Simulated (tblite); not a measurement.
**Run report: C$_{10}$H$_{30}$S$_{5}$Si$_{5}$, geometry relaxation (part 1 of 2)**

System: C$_{10}$H$_{30}$S$_{5}$Si$_{5}$, SMILES C[Si]1(C)S[Si](C)(C)S[Si](C)(C)S[Si](C)(C)S[Si](C)(C)S1.
Method: GFN2-xTB geometry optimisation, gas phase (tblite 0.8.0).

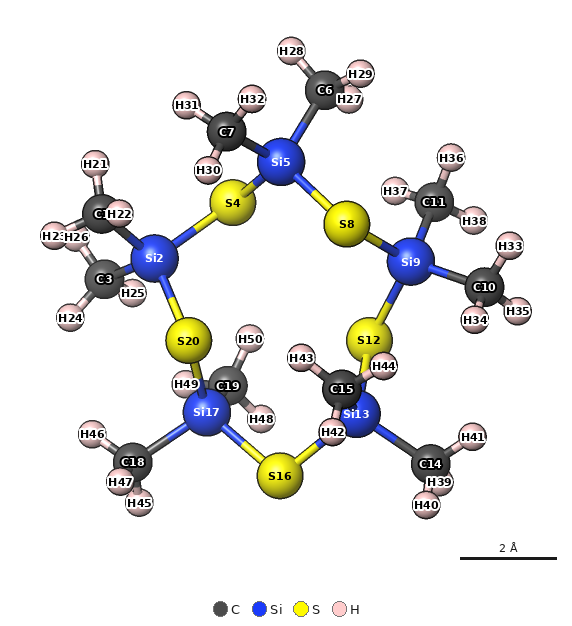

*The structure as given in the input (ball-and-stick view, seen at a tilt; atoms are numbered from 1 in the order of the input).*

Bond lengths as drawn: C–H 1.08 to 1.11 Å, C–Si 1.84 to 1.88 Å and S–Si 2.12 to 2.15 Å.

Summary:

| quantity | value |
| --- | --- |
| outcome | converged |
| total energy | −1681.8450 eV |
| HOMO | −9.84 eV |
| LUMO | −5.50 eV |
| point group | C1 |
| dipole moment | 3.46 D |
| hardware | 2 CPU threads, shared host |
| wall time | 3.5 s (CPU time 4.7 s) |
| peak memory | 0.19 GiB |

The input:
```
{"job": {"kind": "relax", "xc": "GFN2-xTB", "basis": "xTB"}, "charge": 0, "multiplicity": 1}
C     -3.923800     1.052800     0.970300
Si    -2.772200     0.020000    -0.052800
C     -3.851200    -1.075500    -1.092300
S     -1.572200     1.183700    -1.378800
Si    -0.610200     2.722500    -0.269600
C     -0.182700     4.070000    -1.499100
C     -1.704500     3.524500     0.995600
S      1.152300     2.115900     0.761500
Si     2.462600     1.171900    -0.622700
C      4.183300     1.274900     0.069900
C      2.468600     1.985700    -2.289600
S      1.913800    -0.859900    -0.913900
Si     2.211400    -1.846400     0.953900
C      3.955300    -2.534800     0.899800
C      2.000400    -0.854400     2.491000
S      0.916700    -3.561100     1.073000
Si    -0.972500    -2.877300     0.299900
C     -2.215300    -4.178400     0.827700
C     -0.893600    -2.843600    -1.541300
S     -1.533500    -1.076800     1.293200
H     -4.354900     1.878600     0.386600
H     -3.449400     1.472900     1.859200
H     -4.762700     0.449400     1.334500
H     -4.311500    -1.880100    -0.503900
H     -3.320000    -1.516400    -1.932200
H     -4.682500    -0.487000    -1.518100
H      0.241500     3.677600    -2.424100
H     -1.078600     4.635700    -1.765600
H      0.538500     4.777900    -1.070400
H     -1.798700     2.909000     1.901200
H     -2.698700     3.728900     0.600000
H     -1.282500     4.483000     1.316100
H      4.526200     2.315900     0.093300
H      4.257300     0.883000     1.089700
H      4.891300     0.717100    -0.558400
H      2.631200     3.068300    -2.207700
H      1.539800     1.814200    -2.840200
H      3.283600     1.589700    -2.906900
H      4.102200    -3.185500     0.032400
H      4.157200    -3.120500     1.801900
H      4.692800    -1.732000     0.857600
H      2.107400    -1.507900     3.376200
H      1.032600    -0.374200     2.560200
H      2.768900    -0.084100     2.588100
H     -1.958400    -5.152300     0.416000
H     -3.221500    -3.920100     0.476500
H     -2.246600    -4.269100     1.918100
H     -0.108300    -3.507900    -1.917100
H     -1.827800    -3.202800    -1.982400
H     -0.698000    -1.851700    -1.951900
```

The first line tells a small driver script what to run in tblite; the rest is the geometry in Å.

Command:
```bash
OMP_NUM_THREADS=2 python <driver script> task.json out
```

The program's output:
```
step      E/eV     max force
  0   -1681.39605    1.613
  1   -1681.60260    0.719
  2   -1681.66368    0.467
  3   -1681.70421    0.220
  4   -1681.72636    0.155
  5   -1681.73917    0.172
  6   -1681.74940    0.180
  7   -1681.75833    0.149
  8   -1681.76501    0.153
  9   -1681.76993    0.161
 10   -1681.77427    0.119
 11   -1681.77893    0.107
 12   -1681.78366    0.106
 13   -1681.78755    0.095
 14   -1681.78915    0.076
 15   -1681.79247    0.086
 16   -1681.79385    0.110
 17   -1681.79769    0.123
 18   -1681.79956    0.082
 19   -1681.80104    0.079
 20   -1681.80247    0.085
 21   -1681.80486    0.099
 22   -1681.80765    0.105
 23   -1681.81019    0.068
 24   -1681.81229    0.071
 25   -1681.81474    0.100
 26   -1681.81809    0.119
 27   -1681.82164    0.116
 28   -1681.82396    0.080
 29   -1681.82502    0.045
 30   -1681.82568    0.052
 31   -1681.82645    0.069
 32   -1681.82732    0.064
 33   -1681.82822    0.064
 34   -1681.82916    0.045
 35   -1681.83026    0.057
 36   -1681.83157    0.077
 37   -1681.83297    0.082
 38   -1681.83417    0.059
 39   -1681.83508    0.055
 40   -1681.83584    0.055
 41   -1681.83655    0.053
 42   -1681.83726    0.059
 43   -1681.83797    0.049
 44   -1681.83869    0.051
 45   -1681.83941    0.057
 46   -1681.84005    0.048
 47   -1681.84049    0.032
 48   -1681.84076    0.023
 49   -1681.84094    0.023
 50   -1681.84110    0.025
 51   -1681.84126    0.025
 52   -1681.84143    0.026
 53   -1681.84164    0.032
 54   -1681.84193    0.051
 55   -1681.84232    0.059
 56   -1681.84274    0.047
 57   -1681.84312    0.033
 58   -1681.84348    0.047
 59   -1681.84389    0.051
 60   -1681.84435    0.049
 61   -1681.84470    0.049
 62   -1681.84487    0.029
 63   -1681.84496    0.019
```

Trajectory as extended XYZ (Å, eV, eV/Å), 10 of the 24 frames kept, from step=0 to step=63:
```
50
Properties=species:S:1:pos:R:3:forces:R:3 step=0 energy=-1681.39605
C    -3.9238    1.0528    0.9703   -0.8930   0.7430   0.7620
Si   -2.7722    0.0200   -0.0528    0.3460  -0.1460   0.1050
C    -3.8512   -1.0755   -1.0923   -1.0070  -0.4710  -0.7720
S    -1.5722    1.1837   -1.3788    0.0430  -0.1960  -0.8060
Si   -0.6102    2.7225   -0.2696    0.2250   0.1180  -0.2100
C    -0.1827    4.0700   -1.4991    0.2390   0.5930  -0.5780
C    -1.7045    3.5245    0.9956   -0.4610   0.3870   1.1300
S     1.1523    2.1159    0.7615    0.0590   0.1160   0.8380
Si    2.4626    1.1719   -0.6227   -0.1500  -0.2160   0.0540
C     4.1833    1.2749    0.0699    1.1500   0.1450   0.4670
C     2.4686    1.9857   -2.2896    0.0990   0.5100  -1.1440
S     1.9138   -0.8599   -0.9139   -0.4370  -0.2220  -0.7180
Si    2.2114   -1.8464    0.9539    0.1220  -0.6960  -0.3330
C     3.9553   -2.5348    0.8998    0.6070  -0.3800   0.0530
C     2.0004   -0.8544    2.4910    0.1520   0.4840   1.4780
S     0.9167   -3.5611    1.0730    0.0140  -0.1680   0.0610
Si   -0.9725   -2.8773    0.2999    0.2210  -0.4370   0.6550
C    -2.2153   -4.1784    0.8277   -0.5550  -0.3550   0.3000
C    -0.8936   -2.8436   -1.5413    0.0320   0.0030  -1.6130
S    -1.5335   -1.0768    1.2932    0.2050   0.4280   0.6350
H    -4.3549    1.8786    0.3866    0.1840  -0.2880   0.2300
H    -3.4494    1.4729    1.8592   -0.0900  -0.0460  -0.2000
H    -4.7627    0.4494    1.3345    0.2070   0.1090  -0.1400
H    -4.3115   -1.8801   -0.5039    0.2520   0.2600  -0.1900
H    -3.3200   -1.5164   -1.9322   -0.0930  -0.0120   0.0910
H    -4.6825   -0.4870   -1.5181    0.3920  -0.2630   0.1780
H     0.2415    3.6776   -2.4241   -0.1060   0.1330   0.1420
H    -1.0786    4.6357   -1.7656    0.1900  -0.0990   0.0260
H     0.5385    4.7779   -1.0704   -0.2380  -0.2540  -0.1390
H    -1.7987    2.9090    1.9012   -0.0390   0.2610  -0.3200
H    -2.6987    3.7289    0.6000    0.1300  -0.0810   0.0920
H    -1.2825    4.4830    1.3161   -0.0690  -0.2550  -0.1040
H     4.5262    2.3159    0.0933   -0.0730  -0.3090   0.0480
H     4.2573    0.8830    1.0897    0.0180   0.1270  -0.2880
H     4.8913    0.7171   -0.5584   -0.2740   0.1610   0.2440
H     2.6312    3.0683   -2.2077   -0.1040  -0.3590  -0.0160
H     1.5398    1.8142   -2.8402    0.1920   0.0490   0.1160
H     3.2836    1.5897   -2.9069   -0.2450   0.0770   0.1670
H     4.1022   -3.1855    0.0324    0.0290   0.1660   0.2470
H     4.1572   -3.1205    1.8019   -0.0210   0.0930  -0.2850
H     4.6928   -1.7320    0.8576   -0.0850  -0.1590  -0.0470
H     2.1074   -1.5079    3.3762   -0.1230   0.2740  -0.4360
H     1.0326   -0.3742    2.5602   -0.0920   0.0830   0.0140
H     2.7689   -0.0841    2.5881   -0.2100  -0.0400  -0.0450
H    -1.9584   -5.1523    0.4160   -0.0290   0.0950   0.0860
H    -3.2215   -3.9201    0.4765    0.2750  -0.1120   0.1570
H    -2.2466   -4.2691    1.9181   -0.0570  -0.0310  -0.2930
H    -0.1083   -3.5079   -1.9171   -0.1120   0.2150   0.1530
H    -1.8278   -3.2028   -1.9824    0.1470   0.0830   0.0920
H    -0.6980   -1.8517   -1.9519    0.0320  -0.1190   0.0560
50
Properties=species:S:1:pos:R:3:forces:R:3 step=3 energy=-1681.70421
C    -3.9469    1.0712    0.9927    0.1090  -0.1050  -0.0470
Si   -2.7736    0.0144   -0.0482   -0.0210   0.0180   0.0030
C    -3.8745   -1.0891   -1.1151    0.1470   0.0700   0.0530
S    -1.5681    1.1742   -1.4227    0.0390  -0.0150  -0.1160
Si   -0.6059    2.7360   -0.2746   -0.0090  -0.0290   0.0230
C    -0.1765    4.0881   -1.5190   -0.0260  -0.0610   0.0060
C    -1.7171    3.5357    1.0243    0.0800  -0.0500  -0.0980
S     1.1565    2.1211    0.8075    0.0270  -0.0120   0.1470
Si    2.4661    1.1679   -0.6256   -0.0180  -0.0240   0.0040
C     4.2135    1.2793    0.0832   -0.1510  -0.0080  -0.0330
C     2.4702    1.9980   -2.3209   -0.0210  -0.0930   0.1290
S     1.8872   -0.8748   -0.9520   -0.1680  -0.0680  -0.0730
Si    2.2199   -1.8662    0.9533   -0.0020   0.1030   0.0290
C     3.9764   -2.5464    0.9008   -0.0320   0.0130  -0.0050
C     2.0010   -0.8393    2.5252   -0.0310  -0.0280  -0.1880
S     0.9200   -3.5784    1.0794    0.0590  -0.1980   0.0750
Si   -0.9671   -2.8973    0.3101   -0.0400   0.0570  -0.0910
C    -2.2313   -4.1925    0.8372    0.0570   0.0120  -0.0030
C    -0.8936   -2.8423   -1.5819   -0.0110   0.0270   0.1650
S    -1.5179   -1.0558    1.3292    0.1400   0.0420   0.0890
H    -4.3527    1.8757    0.3943   -0.0830   0.1190   0.0380
H    -3.4520    1.4777    1.8608   -0.0360   0.1020   0.1380
H    -4.7638    0.4502    1.3331   -0.1410  -0.0130   0.0740
H    -4.3046   -1.8763   -0.5104   -0.0480  -0.1170  -0.0240
H    -3.3245   -1.5222   -1.9357   -0.0390  -0.1080  -0.1440
H    -4.6789   -0.4922   -1.5187   -0.1450   0.0170  -0.1210
H     0.2401    3.6838   -2.4279    0.0410   0.0540  -0.1840
H    -1.0742    4.6366   -1.7684   -0.0490   0.1170  -0.1020
H     0.5337    4.7732   -1.0760    0.0830   0.1150  -0.0420
H    -1.8043    2.9148    1.9022   -0.0750  -0.0030   0.1770
H    -2.6974    3.7262    0.6070   -0.0970   0.0240   0.0890
H    -1.2828    4.4813    1.3173    0.0080   0.1110   0.1040
H     4.5300    2.3121    0.0981    0.1340   0.1000   0.0730
H     4.2631    0.8860    1.0875    0.1140  -0.0130   0.1380
H     4.8880    0.7197   -0.5504    0.1470  -0.0510   0.0090
H     2.6271    3.0625   -2.2113   -0.0140   0.1100  -0.0900
H     1.5413    1.8167   -2.8430   -0.0740   0.0200  -0.1350
H     3.2802    1.5902   -2.9092    0.0570  -0.0130  -0.1570
H     4.1088   -3.1839    0.0383    0.1390  -0.1060  -0.0720
H     4.1610   -3.1233    1.7950    0.1270  -0.1310   0.0570
H     4.6939   -1.7379    0.8545    0.1330   0.0060  -0.0270
H     2.1021   -1.5033    3.3739   -0.0420   0.0120   0.1540
H     1.0267   -0.3675    2.5645   -0.0300   0.0690   0.0770
H     2.7648   -0.0756    2.5905   -0.0260   0.1380   0.0890
H    -1.9609   -5.1527    0.4204   -0.0410  -0.1370   0.0270
H    -3.2178   -3.9252    0.4829   -0.1330  -0.0440   0.0250
H    -2.2531   -4.2744    1.9143   -0.1020  -0.1030   0.1370
H    -0.1045   -3.5031   -1.9178    0.0740   0.0190  -0.1120
H    -1.8304   -3.2021   -1.9873   -0.0440   0.0000  -0.1510
H    -0.6939   -1.8475   -1.9574    0.0330   0.0560  -0.1140
50
Properties=species:S:1:pos:R:3:forces:R:3 step=5 energy=-1681.73917
C    -3.9485    1.0715    0.9975    0.0220  -0.0220  -0.0090
Si   -2.7746    0.0137   -0.0466    0.1140   0.0310  -0.0200
C    -3.8740   -1.0900   -1.1198    0.0280   0.0160   0.0040
S    -1.5646    1.1704   -1.4426    0.0120   0.0290   0.1540
Si   -0.6048    2.7384   -0.2748    0.0280  -0.1140   0.0070
C    -0.1758    4.0909   -1.5255   -0.0010  -0.0160  -0.0040
C    -1.7170    3.5368    1.0283    0.0260  -0.0200   0.0030
S     1.1592    2.1218    0.8299   -0.0130  -0.0470  -0.1360
Si    2.4659    1.1651   -0.6260   -0.0940  -0.0500   0.0560
C     4.2153    1.2801    0.0859   -0.0260  -0.0140   0.0080
C     2.4694    1.9968   -2.3242   -0.0140  -0.0320   0.0290
S     1.8688   -0.8831   -0.9677   -0.0400   0.0450   0.1610
Si    2.2221   -1.8671    0.9546   -0.0520   0.0260  -0.0630
C     3.9822   -2.5497    0.9006    0.0030  -0.0160  -0.0140
C     1.9992   -0.8358    2.5258   -0.0080  -0.0080  -0.0330
S     0.9243   -3.5949    1.0856    0.0120  -0.0060   0.0000
Si   -0.9672   -2.9005    0.3084    0.0060   0.0850   0.0440
C    -2.2338   -4.1969    0.8405   -0.0030   0.0000   0.0220
C    -0.8942   -2.8403   -1.5856    0.0060   0.0160   0.0430
S    -1.5047   -1.0467    1.3450    0.0480  -0.0410  -0.1560
H    -4.3567    1.8811    0.3999   -0.0300   0.0090   0.0900
H    -3.4556    1.4849    1.8690   -0.0920   0.0090   0.0230
H    -4.7719    0.4503    1.3369   -0.0110   0.0640   0.0350
H    -4.3050   -1.8813   -0.5147   -0.0140  -0.0260  -0.0750
H    -3.3289   -1.5301   -1.9448   -0.0700  -0.0230  -0.0410
H    -4.6855   -0.4937   -1.5257    0.0060  -0.0700  -0.0380
H     0.2418    3.6895   -2.4395   -0.0090   0.0800  -0.0650
H    -1.0749    4.6436   -1.7753    0.0340   0.0490  -0.0630
H     0.5365    4.7781   -1.0810    0.0160   0.0480  -0.0880
H    -1.8105    2.9171    1.9125   -0.0180   0.0680   0.0350
H    -2.7019    3.7267    0.6151   -0.0120   0.0230   0.0940
H    -1.2828    4.4865    1.3238   -0.0410  -0.0140   0.0550
H     4.5389    2.3157    0.1041    0.0530  -0.0410   0.0440
H     4.2718    0.8866    1.0941    0.0700   0.0260   0.0150
H     4.8952    0.7181   -0.5466    0.0590   0.0180   0.0650
H     2.6248    3.0662   -2.2180   -0.0180  -0.0240  -0.0820
H     1.5382    1.8188   -2.8516    0.0310   0.0170  -0.0510
H     3.2817    1.5901   -2.9187   -0.0520   0.0350  -0.0500
H     4.1193   -3.1893    0.0365    0.0950  -0.0420  -0.0020
H     4.1699   -3.1315    1.7954    0.0920  -0.0430  -0.0310
H     4.7019   -1.7402    0.8519    0.0770  -0.0490  -0.0050
H     2.0978   -1.5003    3.3816   -0.0380   0.1080   0.0000
H     1.0235   -0.3615    2.5704    0.0320   0.0130   0.0350
H     2.7612   -0.0651    2.5966   -0.0950   0.0200   0.0600
H    -1.9645   -5.1603    0.4239   -0.0550  -0.0530   0.0490
H    -3.2239   -3.9298    0.4868   -0.0400  -0.0630   0.0390
H    -2.2614   -4.2823    1.9205   -0.0670  -0.0730   0.0270
H    -0.0994   -3.4999   -1.9246   -0.0350   0.0810  -0.0560
H    -1.8329   -3.2015   -1.9978    0.0910   0.0450  -0.0760
H    -0.6908   -1.8435   -1.9658   -0.0140  -0.0560  -0.0380
50
Properties=species:S:1:pos:R:3:forces:R:3 step=8 energy=-1681.76501
C    -3.9479    1.0700    1.0007   -0.0410   0.0350   0.0370
Si   -2.7669    0.0160   -0.0479   -0.0970  -0.0190  -0.0050
C    -3.8708   -1.0899   -1.1237   -0.0340  -0.0390  -0.0430
S    -1.5604    1.1709   -1.4392    0.0040   0.0130   0.0630
Si   -0.6016    2.7332   -0.2744   -0.0150   0.1520  -0.0080
C    -0.1753    4.0920   -1.5315    0.0110   0.0380  -0.0380
C    -1.7148    3.5358    1.0324   -0.0260   0.0220   0.0600
S     1.1591    2.1168    0.8300   -0.0260  -0.0100  -0.0740
Si    2.4595    1.1593   -0.6219    0.1110   0.0380  -0.0500
C     4.2151    1.2789    0.0896    0.0650  -0.0110   0.0410
C     2.4668    1.9927   -2.3246   -0.0120   0.0130  -0.0620
S     1.8500   -0.8836   -0.9597   -0.0240   0.0400   0.0930
Si    2.2210   -1.8680    0.9516    0.0870  -0.0920   0.0810
C     3.9881   -2.5544    0.8984    0.0540  -0.0310  -0.0180
C     1.9962   -0.8331    2.5231   -0.0180   0.0360   0.0550
S     0.9278   -3.6047    1.0888   -0.0290   0.0960  -0.0420
Si   -0.9671   -2.8983    0.3119   -0.0160  -0.1390   0.0000
C    -2.2369   -4.2011    0.8459   -0.0430  -0.0360   0.0320
C    -0.8935   -2.8368   -1.5844    0.0160   0.0070  -0.0600
S    -1.4892   -1.0439    1.3375    0.0140   0.0120  -0.0980
H    -4.3626    1.8853    0.4143    0.0100  -0.0210   0.0200
H    -3.4689    1.4902    1.8776   -0.0180  -0.0380   0.0050
H    -4.7777    0.4577    1.3432    0.0360   0.0020  -0.0070
H    -4.3059   -1.8870   -0.5268    0.0250   0.0210  -0.0250
H    -3.3402   -1.5375   -1.9556    0.0000   0.0270   0.0030
H    -4.6883   -0.5029   -1.5345    0.0470  -0.0190   0.0180
H     0.2410    3.7034   -2.4541   -0.0300   0.0230   0.0190
H    -1.0702    4.6530   -1.7868    0.0370  -0.0230   0.0080
H     0.5393    4.7859   -1.0959   -0.0210  -0.0230  -0.0550
H    -1.8160    2.9264    1.9239    0.0380   0.0100  -0.0040
H    -2.7053    3.7296    0.6321    0.0300   0.0030   0.0240
H    -1.2873    4.4876    1.3343    0.0030  -0.0330  -0.0030
H     4.5501    2.3122    0.1130   -0.0360  -0.0450  -0.0030
H     4.2857    0.8902    1.1002   -0.0110   0.0030  -0.0070
H     4.9061    0.7195   -0.5356   -0.0200   0.0140   0.0350
H     2.6209    3.0646   -2.2319   -0.0120  -0.0510   0.0010
H     1.5398    1.8218   -2.8630    0.0030  -0.0240   0.0140
H     3.2759    1.5936   -2.9303   -0.0360  -0.0090   0.0270
H     4.1377   -3.1973    0.0360    0.0140   0.0110   0.0180
H     4.1866   -3.1414    1.7904    0.0110   0.0210  -0.0560
H     4.7156   -1.7491    0.8497   -0.0030  -0.0510   0.0040
H     2.0902   -1.4861    3.3872   -0.0100   0.0220  -0.0130
H     1.0236   -0.3556    2.5776   -0.0440  -0.0030  -0.0430
H     2.7481   -0.0548    2.6074   -0.0160   0.0100  -0.0150
H    -1.9738   -5.1701    0.4330   -0.0210   0.0290   0.0370
H    -3.2317   -3.9410    0.4947    0.0240  -0.0290   0.0240
H    -2.2750   -4.2964    1.9268   -0.0090  -0.0110  -0.0230
H    -0.0990   -3.4885   -1.9356    0.0160   0.0140   0.0080
H    -1.8244   -3.1960   -2.0140    0.0240   0.0110  -0.0020
H    -0.6903   -1.8454   -1.9757   -0.0110   0.0350   0.0290
```

Hardware used: 2 threads of Arm Neoverse V1. The machine was shared with other jobs.
